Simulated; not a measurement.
## Molecular dynamics, with input and output: SiH2ClOF (part 1 of 2)

SiH2ClOF, computed with RKS r2SCAN-D4/def2-mTZVP.

It belongs to a series of runs on one base structure; here: dynamics from the start. Figures and captions count atoms from 1; the log counts them from 0 in places.

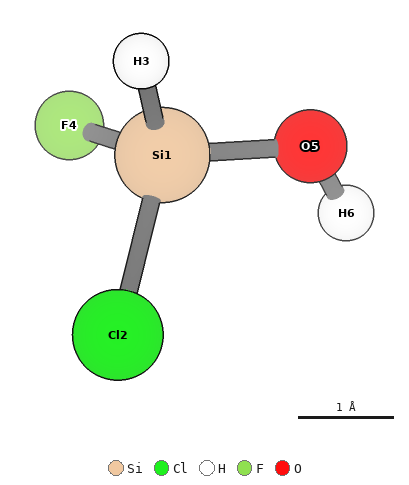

*The structure as given in the input (ball-and-stick view, seen at a tilt; atoms are numbered from 1 in the order of the input).*

Results in brief:

- outcome: finished
- mean temperature over the second half: 869 K
- trajectory: 100 steps, 25 fs
- ensemble: nvt_nose_hoover
- temperature in the input: 2000.0 K
- time step: 0.25 fs
- potential energy (last step): −25199.2534 eV
- mean-field energy (last step): −25199.2259 eV
- largest force (length of the vector) (last step): 1.764 eV/Å
- hardware: 2 threads of Arm Neoverse V2, 24 GiB of memory available, shared host
- wall time: 3.6 min (CPU time 7 min)
- peak memory: 0.17 GiB

Notes:

So short a trajectory is not equilibrated. The mean temperature stays far from the 2000 K of the thermostat over the second half: the run isn't equilibrated.

Input file:
```yaml
crystal:
  periodic: [false, false, false]
  atoms:
    - { symbol: Si, position_ang: [0.032366, -0.042874, 0.053095] }
    - { symbol: Cl, position_ang: [0.073974, 0.096417, 2.10081] }
    - { symbol: H, position_ang: [1.381173, 0.03265, -0.510734] }
    - { symbol: F, position_ang: [-0.818574, 1.206072, -0.459949] }
    - { symbol: O, position_ang: [-0.635419, -1.447101, -0.42282] }
    - { symbol: H, position_ang: [-1.44282, -1.755163, 0.007399] }
basis:
  gaussian: { orbitals: def2-mTZVP }
hamiltonian:
  xc: r2scan
  dispersion: d4
md:
  timestep: 0.25
  n_steps: 100
  ensemble: nvt_nose_hoover
  temperature: 2000.0
  initial_velocities: maxwell_boltzmann
  seed: 318730
  nose_hoover: { tau: 300.0, chain_length: 1 }
```

Run as:
```bash
dft run input.yaml --threads 2 --pin off --max-ram 3072MiB --backend cpu --events-out ev --progress --plain --runs-dir out
```

The program's output:
```
Engine: dft, aarch64-unknown-linux-gnu
Functional definition: r2SCAN
  parameter k0 = 0.174
  parameter k1 = 0.065
  parameter a1 = 4.9479
  exchange = r2scan_x(k0 = k0, k1 = k1, a1 = a1)
  correlation = r2scan_c
826 factors; their error is unknown
mean field evaluation 1: about -25193.8297 eV, gradient 6.4e1 eV
mean field evaluation 2: about -25175.2632 eV, gradient 1.2e2 eV
mean field evaluation 4: about -25199.8954 eV, gradient 7.2e0 eV
mean field evaluation 8: about -25199.9693 eV, gradient 1.3e-1 eV
mean field evaluation 16: about -25199.9552 eV, gradient 3.9e-5 eV
mean field -25199.95519489 eV, -926.0812722692 hartree, gradient 3.9e-5 eV, S^2 0.000000; 0 other end points of the search recorded, 0 dependent functions left out
the calculation of the forces begins
reference -25199.95520430 eV, -926.0812726150 hartree; 25, 25 occupied and 68, 68 virtual orbitals, 826 factors
md step     0: t =     0.00 fs  T =  2000.0 K  F+E_penalty+E_count = -25199.98327675 eV  E_kin = 1.034080 eV  conserved = -25198.94919676 eV  (27 SCF iters)
these checks for a lower state are left out or cut short: starts, cluster_reference, orbital_swaps, neighbouring_geometries, increment
826 factors; their error is unknown
mean field -25199.95257086 eV, -926.0811758376 hartree, gradient 8.7e-6 eV, S^2 0.000000; 0 other end points of the search recorded, 0 dependent functions left out
the calculation of the forces begins
reference -25199.95258027 eV, -926.0811761836 hartree; 25, 25 occupied and 68, 68 virtual orbitals, 826 factors
md step     1: t =     0.25 fs  T =  1995.0 K  F+E_penalty+E_count = -25199.98066955 eV  E_kin = 1.031490 eV  conserved = -25198.94917994 eV  (30 SCF iters)
[... from here on the SCF iterations and repeated set-up lines of each step are left out, up to the last step ...]
md step     2: t =     0.50 fs  T =  1980.3 K  F+E_penalty+E_count = -25199.97301990 eV  E_kin = 1.023873 eV  conserved = -25198.94914730 eV  (31 SCF iters)
md step     3: t =     0.75 fs  T =  1956.7 K  F+E_penalty+E_count = -25199.96081334 eV  E_kin = 1.011710 eV  conserved = -25198.94910299 eV  (30 SCF iters)
md step     4: t =     1.00 fs  T =  1925.7 K  F+E_penalty+E_count = -25199.94472294 eV  E_kin = 0.995672 eV  conserved = -25198.94905142 eV  (30 SCF iters)
md step     5: t =     1.25 fs  T =  1888.7 K  F+E_penalty+E_count = -25199.92554128 eV  E_kin = 0.976545 eV  conserved = -25198.94899694 eV  (30 SCF iters)
md step     6: t =     1.50 fs  T =  1847.4 K  F+E_penalty+E_count = -25199.90411379 eV  E_kin = 0.955171 eV  conserved = -25198.94894292 eV  (30 SCF iters)
md step     7: t =     1.75 fs  T =  1803.3 K  F+E_penalty+E_count = -25199.88128097 eV  E_kin = 0.932389 eV  conserved = -25198.94889274 eV  (31 SCF iters)
md step     8: t =     2.00 fs  T =  1758.0 K  F+E_penalty+E_count = -25199.85782764 eV  E_kin = 0.908980 eV  conserved = -25198.94884874 eV  (32 SCF iters)
md step     9: t =     2.25 fs  T =  1712.9 K  F+E_penalty+E_count = -25199.83444493 eV  E_kin = 0.885634 eV  conserved = -25198.94881247 eV  (31 SCF iters)
md step    10: t =     2.50 fs  T =  1669.0 K  F+E_penalty+E_count = -25199.81170405 eV  E_kin = 0.862921 eV  conserved = -25198.94878480 eV  (31 SCF iters)
md step    11: t =     2.75 fs  T =  1627.1 K  F+E_penalty+E_count = -25199.79004231 eV  E_kin = 0.841280 eV  conserved = -25198.94876587 eV  (30 SCF iters)
md step    12: t =     3.00 fs  T =  1587.9 K  F+E_penalty+E_count = -25199.76976018 eV  E_kin = 0.821009 eV  conserved = -25198.94875520 eV  (31 SCF iters)
md step    13: t =     3.25 fs  T =  1551.7 K  F+E_penalty+E_count = -25199.75102891 eV  E_kin = 0.802283 eV  conserved = -25198.94875166 eV  (31 SCF iters)
md step    14: t =     3.50 fs  T =  1518.6 K  F+E_penalty+E_count = -25199.73390769 eV  E_kin = 0.785161 eV  conserved = -25198.94875368 eV  (30 SCF iters)
md step    15: t =     3.75 fs  T =  1488.5 K  F+E_penalty+E_count = -25199.71836880 eV  E_kin = 0.769618 eV  conserved = -25198.94875944 eV  (31 SCF iters)
md step    16: t =     4.00 fs  T =  1461.3 K  F+E_penalty+E_count = -25199.70432856 eV  E_kin = 0.755573 eV  conserved = -25198.94876647 eV  (30 SCF iters)
md step    17: t =     4.25 fs  T =  1436.9 K  F+E_penalty+E_count = -25199.69168302 eV  E_kin = 0.742923 eV  conserved = -25198.94877270 eV  (29 SCF iters)
md step    18: t =     4.50 fs  T =  1414.9 K  F+E_penalty+E_count = -25199.68034225 eV  E_kin = 0.731581 eV  conserved = -25198.94877613 eV  (30 SCF iters)
md step    19: t =     4.75 fs  T =  1395.4 K  F+E_penalty+E_count = -25199.67026066 eV  E_kin = 0.721503 eV  conserved = -25198.94877547 eV  (31 SCF iters)
md step    20: t =     5.00 fs  T =  1378.4 K  F+E_penalty+E_count = -25199.66145707 eV  E_kin = 0.712708 eV  conserved = -25198.94877038 eV  (31 SCF iters)
md step    21: t =     5.25 fs  T =  1364.1 K  F+E_penalty+E_count = -25199.65401954 eV  E_kin = 0.705282 eV  conserved = -25198.94876154 eV  (31 SCF iters)
md step    22: t =     5.50 fs  T =  1352.6 K  F+E_penalty+E_count = -25199.64809230 eV  E_kin = 0.699369 eV  conserved = -25198.94875113 eV  (30 SCF iters)
md step    23: t =     5.75 fs  T =  1344.4 K  F+E_penalty+E_count = -25199.64384250 eV  E_kin = 0.695132 eV  conserved = -25198.94874226 eV  (31 SCF iters)
md step    24: t =     6.00 fs  T =  1339.8 K  F+E_penalty+E_count = -25199.64141106 eV  E_kin = 0.692708 eV  conserved = -25198.94873870 eV  (31 SCF iters)
md step    25: t =     6.25 fs  T =  1338.7 K  F+E_penalty+E_count = -25199.64085417 eV  E_kin = 0.692150 eV  conserved = -25198.94874415 eV  (32 SCF iters)
md step    26: t =     6.50 fs  T =  1341.0 K  F+E_penalty+E_count = -25199.64208641 eV  E_kin = 0.693370 eV  conserved = -25198.94876148 eV  (31 SCF iters)
md step    27: t =     6.75 fs  T =  1346.3 K  F+E_penalty+E_count = -25199.64483716 eV  E_kin = 0.696095 eV  conserved = -25198.94879209 eV  (31 SCF iters)
md step    28: t =     7.00 fs  T =  1353.6 K  F+E_penalty+E_count = -25199.64863079 eV  E_kin = 0.699851 eV  conserved = -25198.94883537 eV  (32 SCF iters)
md step    29: t =     7.25 fs  T =  1361.5 K  F+E_penalty+E_count = -25199.65279727 eV  E_kin = 0.703970 eV  conserved = -25198.94888878 eV  (32 SCF iters)
md step    30: t =     7.50 fs  T =  1368.6 K  F+E_penalty+E_count = -25199.65651309 eV  E_kin = 0.707632 eV  conserved = -25198.94894826 eV  (32 SCF iters)
md step    31: t =     7.75 fs  T =  1373.1 K  F+E_penalty+E_count = -25199.65886694 eV  E_kin = 0.709932 eV  conserved = -25198.94900852 eV  (31 SCF iters)
md step    32: t =     8.00 fs  T =  1373.1 K  F+E_penalty+E_count = -25199.65894130 eV  E_kin = 0.709957 eV  conserved = -25198.94906418 eV  (31 SCF iters)
md step    33: t =     8.25 fs  T =  1367.2 K  F+E_penalty+E_count = -25199.65589752 eV  E_kin = 0.706875 eV  conserved = -25198.94911035 eV  (31 SCF iters)
md step    34: t =     8.50 fs  T =  1353.9 K  F+E_penalty+E_count = -25199.64905479 eV  E_kin = 0.700007 eV  conserved = -25198.94914274 eV  (31 SCF iters)
md step    35: t =     8.75 fs  T =  1332.4 K  F+E_penalty+E_count = -25199.63795760 eV  E_kin = 0.688902 eV  conserved = -25198.94915817 eV  (32 SCF iters)
md step    36: t =     9.00 fs  T =  1302.4 K  F+E_penalty+E_count = -25199.62242629 eV  E_kin = 0.673382 eV  conserved = -25198.94915453 eV  (27 SCF iters)
md step    37: t =     9.25 fs  T =  1264.1 K  F+E_penalty+E_count = -25199.60258855 eV  E_kin = 0.653575 eV  conserved = -25198.94913090 eV  (32 SCF iters)
md step    38: t =     9.50 fs  T =  1218.3 K  F+E_penalty+E_count = -25199.57889106 eV  E_kin = 0.629929 eV  conserved = -25198.94908773 eV  (32 SCF iters)
md step    39: t =     9.75 fs  T =  1166.6 K  F+E_penalty+E_count = -25199.55209071 eV  E_kin = 0.603198 eV  conserved = -25198.94902665 eV  (32 SCF iters)
md step    40: t =    10.00 fs  T =  1111.0 K  F+E_penalty+E_count = -25199.52322586 eV  E_kin = 0.574417 eV  conserved = -25198.94895044 eV  (32 SCF iters)
md step    41: t =    10.25 fs  T =  1053.8 K  F+E_penalty+E_count = -25199.49356738 eV  E_kin = 0.544853 eV  conserved = -25198.94886339 eV  (32 SCF iters)
md step    42: t =    10.50 fs  T =   997.9 K  F+E_penalty+E_count = -25199.46454590 eV  E_kin = 0.515931 eV  conserved = -25198.94877177 eV  (32 SCF iters)
md step    43: t =    10.75 fs  T =   946.0 K  F+E_penalty+E_count = -25199.43765394 eV  E_kin = 0.489136 eV  conserved = -25198.94868268 eV  (32 SCF iters)
md step    44: t =    11.00 fs  T =   901.1 K  F+E_penalty+E_count = -25199.41433090 eV  E_kin = 0.465899 eV  conserved = -25198.94860410 eV  (32 SCF iters)
md step    45: t =    11.25 fs  T =   865.5 K  F+E_penalty+E_count = -25199.39583838 eV  E_kin = 0.447475 eV  conserved = -25198.94854387 eV  (32 SCF iters)
md step    46: t =    11.50 fs  T =   841.0 K  F+E_penalty+E_count = -25199.38313919 eV  E_kin = 0.434819 eV  conserved = -25198.94850844 eV  (32 SCF iters)
md step    47: t =    11.75 fs  T =   828.7 K  F+E_penalty+E_count = -25199.37679669 eV  E_kin = 0.428491 eV  conserved = -25198.94850221 eV  (31 SCF iters)
md step    48: t =    12.00 fs  T =   828.9 K  F+E_penalty+E_count = -25199.37690888 eV  E_kin = 0.428587 eV  conserved = -25198.94852645 eV  (32 SCF iters)
md step    49: t =    12.25 fs  T =   840.8 K  F+E_penalty+E_count = -25199.38309071 eV  E_kin = 0.434725 eV  conserved = -25198.94857893 eV  (31 SCF iters)
md step    50: t =    12.50 fs  T =   862.8 K  F+E_penalty+E_count = -25199.39450992 eV  E_kin = 0.446078 eV  conserved = -25198.94865417 eV  (31 SCF iters)
md step    51: t =    12.75 fs  T =   892.5 K  F+E_penalty+E_count = -25199.40997355 eV  E_kin = 0.461462 eV  conserved = -25198.94874392 eV  (31 SCF iters)
md step    52: t =    13.00 fs  T =   927.3 K  F+E_penalty+E_count = -25199.42805452 eV  E_kin = 0.479459 eV  conserved = -25198.94883866 eV  (31 SCF iters)
md step    53: t =    13.25 fs  T =   964.3 K  F+E_penalty+E_count = -25199.44723971 eV  E_kin = 0.498565 eV  conserved = -25198.94892877 eV  (31 SCF iters)
md step    54: t =    13.50 fs  T =  1000.6 K  F+E_penalty+E_count = -25199.46607921 eV  E_kin = 0.517340 eV  conserved = -25198.94900598 eV  (29 SCF iters)
md step    55: t =    13.75 fs  T =  1033.8 K  F+E_penalty+E_count = -25199.48331553 eV  E_kin = 0.534530 eV  conserved = -25198.94906430 eV  (31 SCF iters)
md step    56: t =    14.00 fs  T =  1062.1 K  F+E_penalty+E_count = -25199.49797702 eV  E_kin = 0.549169 eV  conserved = -25198.94910084 eV  (31 SCF iters)
md step    57: t =    14.25 fs  T =  1084.3 K  F+E_penalty+E_count = -25199.50942465 eV  E_kin = 0.560616 eV  conserved = -25198.94911591 eV  (32 SCF iters)
md step    58: t =    14.50 fs  T =  1099.6 K  F+E_penalty+E_count = -25199.51734882 eV  E_kin = 0.568558 eV  conserved = -25198.94911276 eV  (33 SCF iters)
md step    59: t =    14.75 fs  T =  1108.2 K  F+E_penalty+E_count = -25199.52172324 eV  E_kin = 0.572965 eV  conserved = -25198.94909612 eV  (32 SCF iters)
md step    60: t =    15.00 fs  T =  1110.2 K  F+E_penalty+E_count = -25199.52273212 eV  E_kin = 0.574014 eV  conserved = -25198.94907168 eV  (32 SCF iters)
md step    61: t =    15.25 fs  T =  1106.3 K  F+E_penalty+E_count = -25199.52068384 eV  E_kin = 0.572009 eV  conserved = -25198.94904500 eV  (32 SCF iters)
md step    62: t =    15.50 fs  T =  1097.2 K  F+E_penalty+E_count = -25199.51592896 eV  E_kin = 0.567296 eV  conserved = -25198.94901989 eV  (32 SCF iters)
md step    63: t =    15.75 fs  T =  1083.5 K  F+E_penalty+E_count = -25199.50879912 eV  E_kin = 0.560204 eV  conserved = -25198.94899909 eV  (32 SCF iters)
md step    64: t =    16.00 fs  T =  1065.7 K  F+E_penalty+E_count = -25199.49957107 eV  E_kin = 0.551009 eV  conserved = -25198.94898245 eV  (31 SCF iters)
md step    65: t =    16.25 fs  T =  1044.3 K  F+E_penalty+E_count = -25199.48846485 eV  E_kin = 0.539934 eV  conserved = -25198.94896860 eV  (31 SCF iters)
md step    66: t =    16.50 fs  T =  1019.6 K  F+E_penalty+E_count = -25199.47566467 eV  E_kin = 0.527164 eV  conserved = -25198.94895505 eV  (31 SCF iters)
md step    67: t =    16.75 fs  T =   992.0 K  F+E_penalty+E_count = -25199.46135463 eV  E_kin = 0.512886 eV  conserved = -25198.94893973 eV  (31 SCF iters)
md step    68: t =    17.00 fs  T =   961.9 K  F+E_penalty+E_count = -25199.44575493 eV  E_kin = 0.497322 eV  conserved = -25198.94892052 eV  (32 SCF iters)
md step    69: t =    17.25 fs  T =   929.8 K  F+E_penalty+E_count = -25199.42915211 eV  E_kin = 0.480760 eV  conserved = -25198.94889643 eV  (31 SCF iters)
md step    70: t =    17.50 fs  T =   896.6 K  F+E_penalty+E_count = -25199.41191437 eV  E_kin = 0.463567 eV  conserved = -25198.94886750 eV  (31 SCF iters)
md step    71: t =    17.75 fs  T =   863.0 K  F+E_penalty+E_count = -25199.39449073 eV  E_kin = 0.446193 eV  conserved = -25198.94883469 eV  (31 SCF iters)
md step    72: t =    18.00 fs  T =   830.0 K  F+E_penalty+E_count = -25199.37739531 eV  E_kin = 0.429148 eV  conserved = -25198.94879969 eV  (31 SCF iters)
md step    73: t =    18.25 fs  T =   798.7 K  F+E_penalty+E_count = -25199.36117990 eV  E_kin = 0.412983 eV  conserved = -25198.94876465 eV  (29 SCF iters)
md step    74: t =    18.50 fs  T =   770.3 K  F+E_penalty+E_count = -25199.34639978 eV  E_kin = 0.398251 eV  conserved = -25198.94873197 eV  (32 SCF iters)
md step    75: t =    18.75 fs  T =   745.5 K  F+E_penalty+E_count = -25199.33357666 eV  E_kin = 0.385471 eV  conserved = -25198.94870362 eV  (32 SCF iters)
md step    76: t =    19.00 fs  T =   725.5 K  F+E_penalty+E_count = -25199.32316408 eV  E_kin = 0.375096 eV  conserved = -25198.94868151 eV  (30 SCF iters)
md step    77: t =    19.25 fs  T =   710.7 K  F+E_penalty+E_count = -25199.31551636 eV  E_kin = 0.367477 eV  conserved = -25198.94866721 eV  (31 SCF iters)
md step    78: t =    19.50 fs  T =   701.8 K  F+E_penalty+E_count = -25199.31086345 eV  E_kin = 0.362845 eV  conserved = -25198.94866154 eV  (32 SCF iters)
md step    79: t =    19.75 fs  T =   698.8 K  F+E_penalty+E_count = -25199.30929416 eV  E_kin = 0.361287 eV  conserved = -25198.94866550 eV  (31 SCF iters)
md step    80: t =    20.00 fs  T =   701.6 K  F+E_penalty+E_count = -25199.31074499 eV  E_kin = 0.362740 eV  conserved = -25198.94867907 eV  (31 SCF iters)
md step    81: t =    20.25 fs  T =   709.8 K  F+E_penalty+E_count = -25199.31499877 eV  E_kin = 0.366987 eV  conserved = -25198.94870185 eV  (32 SCF iters)
md step    82: t =    20.50 fs  T =   722.7 K  F+E_penalty+E_count = -25199.32169056 eV  E_kin = 0.373664 eV  conserved = -25198.94873290 eV  (32 SCF iters)
md step    83: t =    20.75 fs  T =   739.4 K  F+E_penalty+E_count = -25199.33032258 eV  E_kin = 0.382275 eV  conserved = -25198.94877117 eV  (33 SCF iters)
md step    84: t =    21.00 fs  T =   758.6 K  F+E_penalty+E_count = -25199.34028589 eV  E_kin = 0.392213 eV  conserved = -25198.94881464 eV  (33 SCF iters)
md step    85: t =    21.25 fs  T =   779.0 K  F+E_penalty+E_count = -25199.35089163 eV  E_kin = 0.402791 eV  conserved = -25198.94886118 eV  (32 SCF iters)
```
